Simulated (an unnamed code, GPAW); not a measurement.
# A 9-layer slab of Ca(100): work function by functional and basis, part 2 of 4

Aim: the work function of both faces of a 9-layer slab of Ca(100), and its spread over functionals and bases.

GPAW 26.7.0 and the unnamed code; unnamed-code plane waves; slab in vacuum with a dipole correction, relaxation (the session's first sound run).

So far: Starting point; Relaxing the atoms.

**2. Relaxing the atoms (continued)**

The steps of the relaxation:

```
step  energy less that of the first step (eV)  largest force component (eV/Å)
   1                                   0.0000                          0.1291
   2                                  -0.0092                          0.0776
   3                                  -0.0154                          0.0125
   4                                  -0.0161                          0.0067
   5                                  -0.0160                          0.0126
```

The run keeps the 8 symmetry operations that it works with, so distortions that break them were not tested.

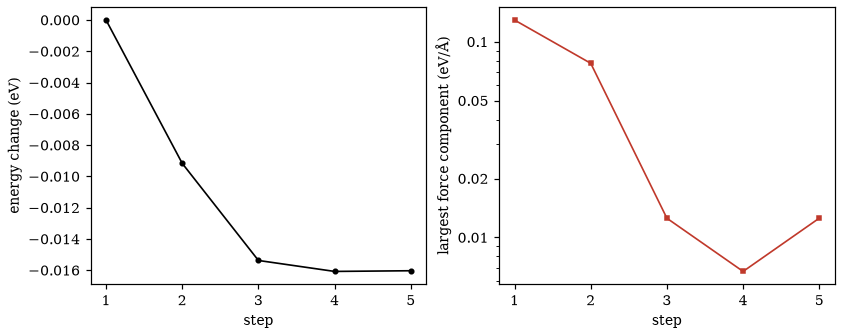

Energy and largest force along the relaxation.

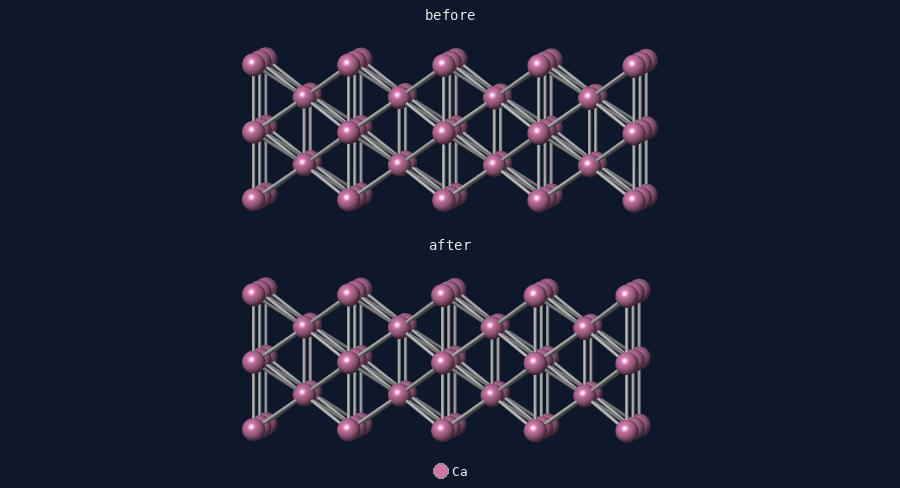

The structure before and after the relaxation, drawn at the same scale.

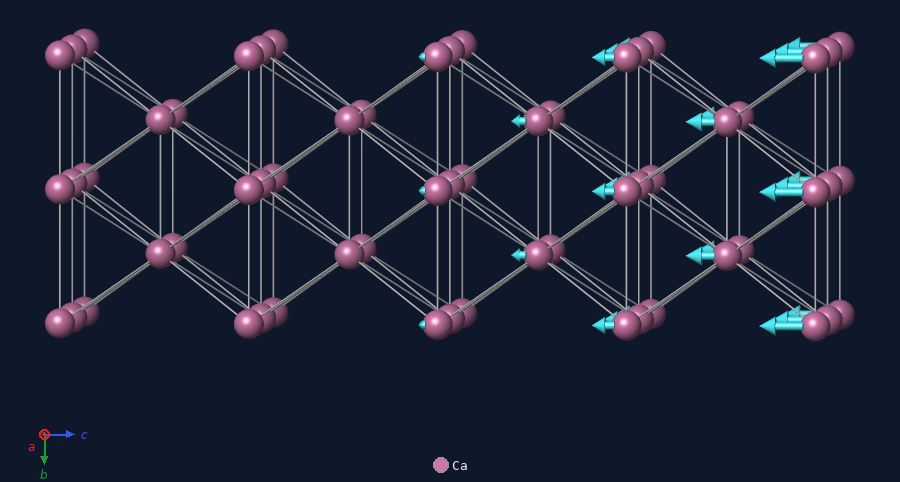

Displacements in the relaxation, exaggerated; the longest in the cell stands for 0.42 Å. 2×2×1 cells are drawn. Some periodic images of atoms are drawn too.

The atoms that moved most (Å):

```
atom     dx     dy      dz  length
 Ca9  0.000  0.000  -0.418   0.418
 Ca8  0.000  0.000  -0.280   0.280
 Ca7  0.000  0.000  -0.214   0.214
 Ca6  0.000  0.000  -0.141   0.141
 Ca5  0.000  0.000  -0.065   0.065
```

Final coordinates:

```cif
data_structure
_symmetry_space_group_name_H-M 'P 1'
_symmetry_Int_Tables_number 1
_cell_length_a 3.9457
_cell_length_b 3.9457
_cell_length_c 38.3200
_cell_angle_alpha 90.000
_cell_angle_beta 90.000
_cell_angle_gamma 90.000
_cell_volume 596.57
loop_
_atom_site_label
_atom_site_type_symbol
_atom_site_fract_x
_atom_site_fract_y
_atom_site_fract_z
_atom_site_occupancy
Ca1 Ca 0.00000 0.00000 0.20877 1
Ca2 Ca 0.50000 0.50000 0.28158 1
Ca3 Ca 0.00000 0.00000 0.35438 1
Ca4 Ca 0.50000 0.50000 0.42719 1
Ca5 Ca 0.00000 0.00000 0.49829 1
Ca6 Ca 0.50000 0.50000 0.56913 1
Ca7 Ca 0.00000 0.00000 0.64003 1
Ca8 Ca 0.50000 0.50000 0.71112 1
Ca9 Ca 0.00000 0.00000 0.78032 1
```

Numbers from this step:

```yaml
free_energy: -16351.0311 eV
smearing_term_ts: 0.3659 eV
symmetry_operations: 8
upper_work_function: 2.766 eV
lower_work_function: 2.782 eV
dipole_along_the_normal: 0.001372 e·Å
dipole_field: 4.16e-4 V/Å
vacuum_level_above: 4.983 eV
vacuum_level_below: 4.999 eV
```

The electrostatic potential energy of an electron (with the applied field's), less the Fermi level, planar mean oscillates, so the rows of the table below give means over windows of 2.7 Å about each position, cut where the curve ends. Its maxima inside the range that stand out by 2 % of the span (Å: eV): 9.4: 0.807, 12.2: 0.747, 15.0: 0.727, 17.7: 0.576, 20.4: 0.546, 23.1: 0.549, 25.8: 0.553, 28.5: 0.433. Its minima: 7.9: -7.87, 10.8: -7.54, 13.6: -7.54, 16.3: -7.52, 19.2: -7.46, 21.9: -7.50, 24.6: -7.53, 27.2: -7.47, 29.9: -7.83.

Table of electrostatic potential energy of an electron (with the applied field's), less the Fermi level, planar mean by z; means over each step:

| z (Å) | electrostatic potential energy of an electron (with the applied field's), less the Fermi level, planar mean (eV) |
| --- | --- |
| 1.35 | 2.78 |
| 4.05 | 2.74 |
| 6.75 | -0.970 |
| 9.45 | -2.65 |
| 12.15 | -2.64 |
| 14.85 | -2.65 |
| 17.55 | -2.88 |
| 20.25 | -2.91 |
| 22.95 | -2.91 |
| 25.65 | -2.88 |
| 28.35 | -3.12 |
| 31.05 | -1.32 |
| 33.75 | 2.72 |
| 36.45 | 2.77 |

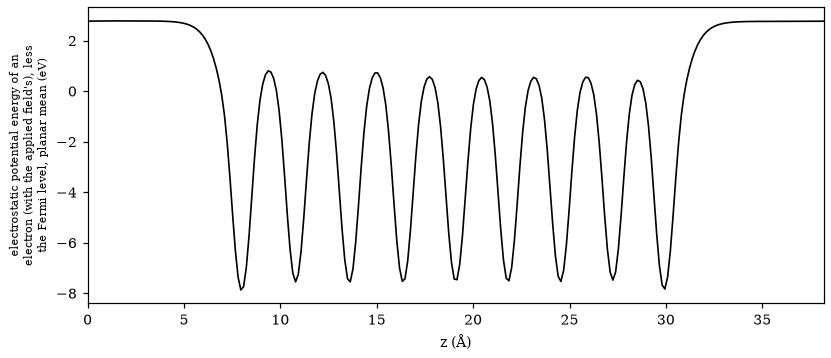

Electrostatic potential energy of an electron (with the applied field's), less the Fermi level, planar mean, plotted against z.

The valence density, planar mean oscillates, so the rows of the table below give means over windows of 2.7 Å about each position, cut where the curve ends. Its maxima inside the range that stand out by 2 % of the span (Å: e/Å³): 7.9: 0.547, 10.8: 0.551, 13.6: 0.549, 16.3: 0.549, 19.2: 0.547, 21.9: 0.550, 24.6: 0.552, 27.2: 0.553, 29.9: 0.549. Its minima: 9.4: 0.0556, 12.2: 0.0536, 15.0: 0.0539, 17.7: 0.0558, 20.4: 0.0560, 23.1: 0.0561, 25.8: 0.0556, 28.5: 0.0608.

Valence density, planar mean against z; means over each step:

```csv
z (Å),"valence density, planar mean (e/Å³)"
1.35,4.4e-6
4.05,7.8e-4
6.75,0.137
9.45,0.221
12.15,0.220
14.85,0.221
17.55,0.233
20.25,0.235
22.95,0.235
25.65,0.234
28.35,0.247
31.05,0.157
33.75,9.2e-4
36.45,5.4e-6
```

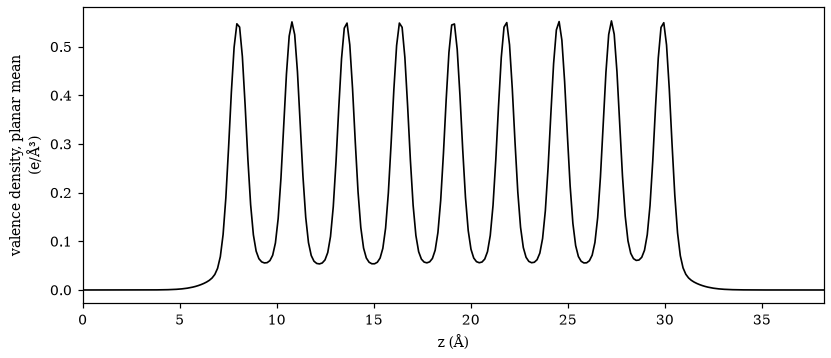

Valence density, planar mean against z.

The relaxation lowered the energy of the cell by 0.0160 eV.

**3. Plane waves, PBE**

The work function is the vacuum plateau of the electrostatic potential less the Fermi level; a dipole layer lets the two faces have plateaus of their own.

This step: GPAW, PAW setups; slab in vacuum (GPAW 26.7.0).

Contents of run.py:

```python
import json
import numpy as np
from ase import Atoms
from gpaw import GPAW, PW

slab = Atoms(
    ['Ca', 'Ca', 'Ca', 'Ca', 'Ca', 'Ca', 'Ca', 'Ca', 'Ca'],
    positions=[
        [0.00000, 0.00000, 8.00000],
        [1.97283, 1.97283, 10.79000],
        [0.00000, 0.00000, 13.58000],
        [1.97283, 1.97283, 16.37000],
        [-0.00000, 0.00000, 19.09454],
        [1.97283, 1.97283, 21.80915],
        [-0.00000, 0.00000, 24.52593],
        [1.97283, 1.97283, 27.25023],
        [-0.00000, 0.00000, 29.90198]],
    cell=[[3.94566, 0.0, 0.0], [0.0, 3.94566, 0.0], [0.0, 0.0, 38.32]],
    pbc=[True, True, False])

slab.calc = GPAW(mode=PW(400), xc='PBE', kpts={'size': (8, 8, 1), 'gamma': True},
                 occupations={'name': 'fermi-dirac', 'width': 0.1}, nbands='160%',
                 convergence={'density': 1e-05}, maxiter=200,
                 poissonsolver={'dipolelayer': 'xy'},
                 symmetry={'tolerance': 1e-3}, txt='slab.txt')
result = {}
energy = slab.get_potential_energy()
fermi = slab.calc.get_fermi_level()
v = slab.calc.get_electrostatic_potential().mean((0, 1)) - fermi
n = slab.calc.get_pseudo_density().mean((0, 1))
L = slab.cell[2, 2]
z = np.arange(len(v)) * L / len(v)
low, high = slab.positions[:, 2].min(), slab.positions[:, 2].max()
below, above = np.interp([low - 5.8, high + 5.8], z, v)
slopes = [np.interp(x, z, np.gradient(v, z)) for x in (low - 5.8, high + 5.8)]
eps = np.array([[slab.calc.get_eigenvalues(k, s) for k in range(len(slab.calc.get_ibz_k_points()))]
                for s in range(slab.calc.get_number_of_spins())]) - fermi
top, bottom = eps[eps < 0].max(), eps[eps > 0].min()
dipole = slab.get_dipole_moment()[2]
print(f'energy {energy:.4f} eV, Fermi level {fermi:.4f} eV, dipole {dipole:.5f} e A')
print(f'potential 5.8 A off the faces, from the Fermi level: lower {below:.4f} eV, upper {above:.4f} eV')
print(f'slope of the potential there: lower {slopes[0]:.5f}, upper {slopes[1]:.5f} eV/A')
print(f'nearest levels on the mesh: {top:.4f} and {bottom:.4f} eV')
print('magnetic moment', round(slab.get_magnetic_moment(), 3))
result.update(energy=energy, fermi=fermi, dipole=dipole, below=below, above=above, slopes=slopes, edges=[top, bottom],
              z=z.tolist(), v=v.tolist(), n=n.tolist(), positions=slab.positions.tolist(),
              forces=slab.get_forces(apply_constraint=False).tolist(), moments=slab.get_magnetic_moments().tolist())
json.dump(result, open('result.json', 'w'))
```

Started as:

```bash
$ OMP_NUM_THREADS=1 OPENBLAS_NUM_THREADS=1 python run.py
```

Numbers of over 12 decimals in the logs are rounded to 6 here.

The program printed:

```text
energy -17.2168 eV, Fermi level 1.1841 eV, dipole 0.00154 e A
potential 5.8 A off the faces, from the Fermi level: lower 2.7869 eV, upper 2.7697 eV
slope of the potential there: lower -0.00080, upper 0.00082 eV/A
nearest levels on the mesh: -0.0040 and 0.0227 eV
magnetic moment 0.0
```

Hardware: 1 thread of Arm Neoverse N1, shared host.

This step gave:

| Quantity | Value |
| --- | --- |
| dipole along the normal | 0.001538 e·Å |
| levels nearest the Fermi level on the mesh | -0.003994, 0.02267 eV from the Fermi level |
| upper work function | 2.770 eV |
| lower work function | 2.787 eV |

The electrostatic potential energy of an electron (without an applied field's), less the Fermi level, planar mean oscillates, so the rows of the table below give means over windows of 2.77 Å about each position, cut where the curve ends. Its maxima inside the range that stand out by 2 % of the span (Å: eV): 9.4: 0.801, 12.1: 0.732, 14.9: 0.717, 17.8: 0.562, 20.4: 0.540, 23.1: 0.524, 25.9: 0.562, 28.5: 0.426. Its minima: 8.1: -9.65, 10.8: -9.54, 13.6: -9.56, 16.4: -9.60, 19.1: -9.52, 21.8: -9.58, 24.6: -9.46, 27.2: -9.53, 29.9: -9.89.

Electrostatic potential energy of an electron (without an applied field's), less the Fermi level, planar mean against z; means over each step:

```
z (Å)  electrostatic potential energy of an electron (without an applied field's), less the Fermi level, planar mean (eV)
 1.39                                                                                                                2.79
 4.16                                                                                                                2.74
 6.93                                                                                                               -1.96
 9.70                                                                                                               -3.13
12.47                                                                                                               -3.14
15.24                                                                                                               -3.13
18.01                                                                                                               -3.34
20.78                                                                                                               -3.40
23.55                                                                                                               -3.36
26.32                                                                                                               -3.29
29.09                                                                                                               -3.61
31.86                                                                                                                1.38
34.63                                                                                                                2.76
37.40                                                                                                                2.77
```

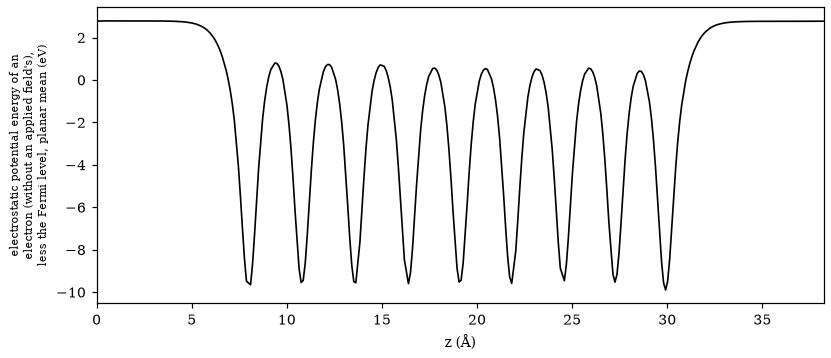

Electrostatic potential energy of an electron (without an applied field's), less the Fermi level, planar mean against z.

The pseudo valence density, planar mean oscillates, so the rows of the table below give means over windows of 2.77 Å about each position, cut where the curve ends. Its maxima inside the range that stand out by 2 % of the span (Å: e/Å³): 8.1: 0.591, 10.9: 0.601, 13.6: 0.608, 16.4: 0.612, 19.2: 0.603, 21.7: 0.591, 24.5: 0.609, 27.2: 0.615, 29.8: 0.589. Its minima: 9.4: 0.0555, 12.1: 0.0537, 14.9: 0.0539, 17.7: 0.0561, 20.4: 0.0560, 23.2: 0.0561, 26.0: 0.0559, 28.5: 0.0607.

Table of pseudo valence density, planar mean by z; means over each step:

```
z (Å)  pseudo valence density, planar mean (e/Å³)
 1.39                                      5.1e-6
 4.16                                      9.8e-4
 6.93                                       0.173
 9.70                                       0.229
12.47                                       0.229
15.24                                       0.229
18.01                                       0.239
20.78                                       0.240
23.55                                       0.239
26.32                                       0.237
29.09                                       0.243
31.86                                      0.0282
34.63                                      2.0e-4
37.40                                      1.2e-6
```

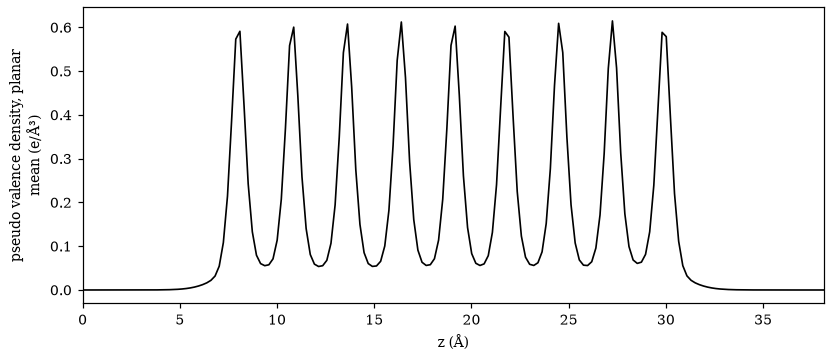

Pseudo valence density, planar mean against z.

Force by atom:

```
atom  x (eV/Å)  y (eV/Å)  z (eV/Å)   size
 Ca1     0.000     0.000     0.122  0.122
 Ca2     0.000     0.000    -0.076  0.076
 Ca3     0.000     0.000     0.001  0.001
 Ca4     0.000     0.000    -0.056  0.056
 Ca5     0.000     0.000    -0.005  0.005
 Ca6     0.000     0.000     0.002  0.002
 Ca7     0.000     0.000     0.013  0.013
 Ca8     0.000     0.000    -0.013  0.013
 Ca9     0.000     0.000     0.011  0.011
```

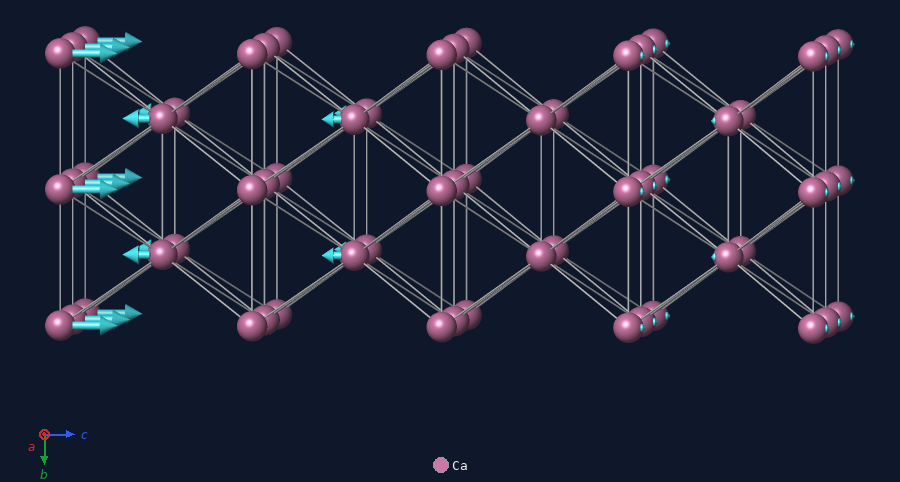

Force as arrows, the longest 0.122 eV/Å. 2×2×1 cells are drawn. Some periodic images of atoms are drawn too.

The potential is flat to 8.2e-4 eV/Å where it is read, so the vacuum is wide enough. The geometry is the other program's minimum; here the largest force on a free atom is 0.013 eV/Å.

**4. Self-consistent run: xc = "revPBE"**

The same geometry under revPBE, to see how far the functional moves the levels against the vacuum.

run.py, as its differences from that of step 3:

```diff
@@ -20,3 +20,3 @@
 
-slab.calc = GPAW(mode=PW(400), xc='PBE', kpts={'size': (8, 8, 1), 'gamma': True},
+slab.calc = GPAW(mode=PW(400), xc='revPBE', kpts={'size': (8, 8, 1), 'gamma': True},
                  occupations={'name': 'fermi-dirac', 'width': 0.1}, nbands='160%',
```

The program printed:

```text
energy -15.8065 eV, Fermi level 1.2617 eV, dipole 0.00178 e A
potential 5.8 A off the faces, from the Fermi level: lower 2.7141 eV, upper 2.6942 eV
slope of the potential there: lower -0.00091, upper 0.00094 eV/A
nearest levels on the mesh: -0.0038 and 0.0163 eV
magnetic moment 0.0
```

Numbers from this step:

* dipole along the normal: 0.001778 e·Å
* levels nearest the Fermi level on the mesh: -0.003765, 0.01632 eV from the Fermi level
* upper work function: 2.694 eV
* lower work function: 2.714 eV

The electrostatic potential energy of an electron (without an applied field's), less the Fermi level, planar mean oscillates, so the rows of the table below give means over windows of 2.77 Å about each position, cut where the curve ends. Its maxima inside the range that stand out by 2 % of the span (Å: eV): 9.4: 0.718, 12.1: 0.646, 14.9: 0.630, 17.8: 0.474, 20.4: 0.452, 23.1: 0.436, 25.9: 0.474, 28.5: 0.339. Its minima: 8.1: -9.71, 10.8: -9.61, 13.6: -9.63, 16.4: -9.67, 19.1: -9.59, 21.8: -9.66, 24.6: -9.53, 27.2: -9.60, 29.9: -9.96.

Table of electrostatic potential energy of an electron (without an applied field's), less the Fermi level, planar mean by z; means over each step:

```csv
z (Å),"electrostatic potential energy of an electron (without an applied field's), less the Fermi level, planar mean (eV)"
1.39,2.71
4.16,2.66
6.93,-2.03
9.70,-3.21
12.47,-3.22
15.24,-3.21
18.01,-3.42
20.78,-3.48
23.55,-3.44
26.32,-3.37
29.09,-3.69
31.86,1.30
34.63,2.68
37.40,2.70
```

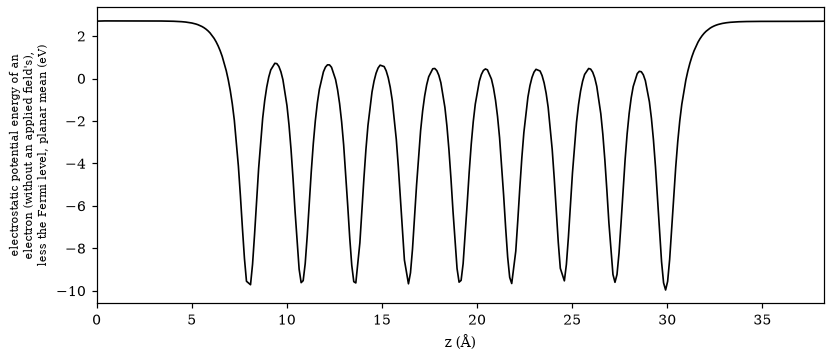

Electrostatic potential energy of an electron (without an applied field's), less the Fermi level, planar mean against z.

The pseudo valence density, planar mean oscillates, so the rows of the table below give means over windows of 2.77 Å about each position, cut where the curve ends. Its maxima inside the range that stand out by 2 % of the span (Å: e/Å³): 8.1: 0.591, 10.9: 0.601, 13.6: 0.608, 16.4: 0.613, 19.2: 0.603, 21.7: 0.591, 24.5: 0.610, 27.2: 0.615, 29.8: 0.589. Its minima: 9.4: 0.0555, 12.1: 0.0537, 14.9: 0.0538, 17.7: 0.0560, 20.4: 0.0559, 23.2: 0.0560, 26.0: 0.0558, 28.5: 0.0606.

The pseudo valence density, planar mean by z; means over each step:

| z (Å) | pseudo valence density, planar mean (e/Å³) |
| --- | --- |
| 1.39 | 5.5e-6 |
| 4.16 | 9.7e-4 |
| 6.93 | 0.173 |
| 9.70 | 0.229 |
| 12.47 | 0.229 |
| 15.24 | 0.229 |
| 18.01 | 0.239 |
| 20.78 | 0.240 |
| 23.55 | 0.239 |
| 26.32 | 0.237 |
| 29.09 | 0.243 |
| 31.86 | 0.0282 |
| 34.63 | 2.0e-4 |
| 37.40 | 1.4e-6 |

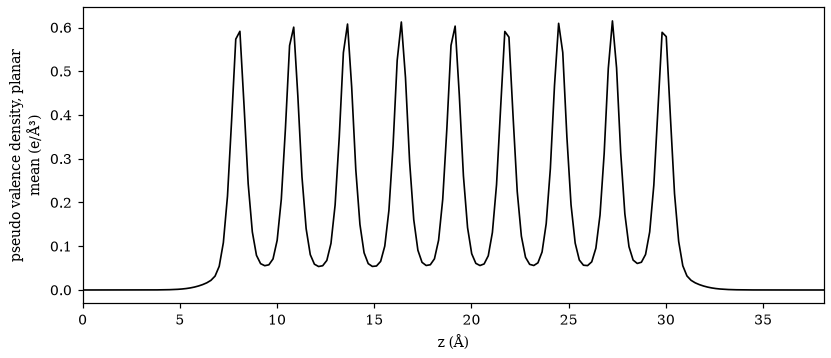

Pseudo valence density, planar mean, plotted against z.

Force by atom:

| atom | x (eV/Å) | y (eV/Å) | z (eV/Å) | size |
| --- | --- | --- | --- | --- |
| Ca1 | 0.0000 | 0.0000 | 0.0586 | 0.0586 |
| Ca2 | 0.0000 | 0.0000 | -0.0767 | 0.0767 |
| Ca3 | 0.0000 | 0.0000 | 0.0004 | 0.0004 |
| Ca4 | 0.0000 | 0.0000 | -0.0589 | 0.0589 |
| Ca5 | 0.0000 | 0.0000 | -0.0057 | 0.0057 |
| Ca6 | 0.0000 | 0.0000 | 0.0016 | 0.0016 |
| Ca7 | 0.0000 | 0.0000 | 0.0124 | 0.0124 |
| Ca8 | 0.0000 | 0.0000 | -0.0171 | 0.0171 |
| Ca9 | 0.0000 | 0.0000 | 0.0824 | 0.0824 |

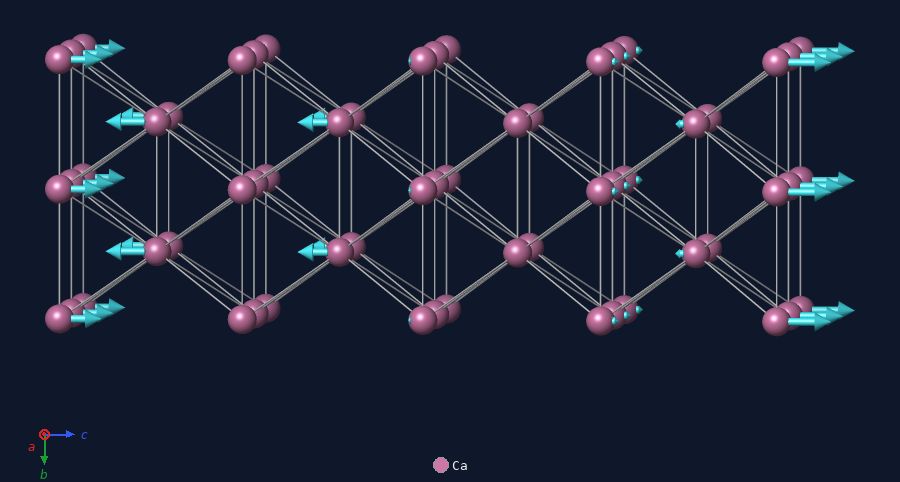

Force as arrows, the longest 0.0824 eV/Å. 2×2×1 cells are drawn. Some periodic images of atoms are drawn too.

The upper face's work function is 2.694 eV, against 2.770 eV in the first plane-wave PBE run at this geometry.

(Continued in part 3 of 4.)

[Logs are printed without paths, hosts, clocks, repeated set-up lines and the standing remarks that a program may print on its own settings, such as how far it seeks lower states.]

[Hosts, paths, dates, database ids (printed as entryN), source tags and the programs' standing remarks are cut or masked in the printed files.]
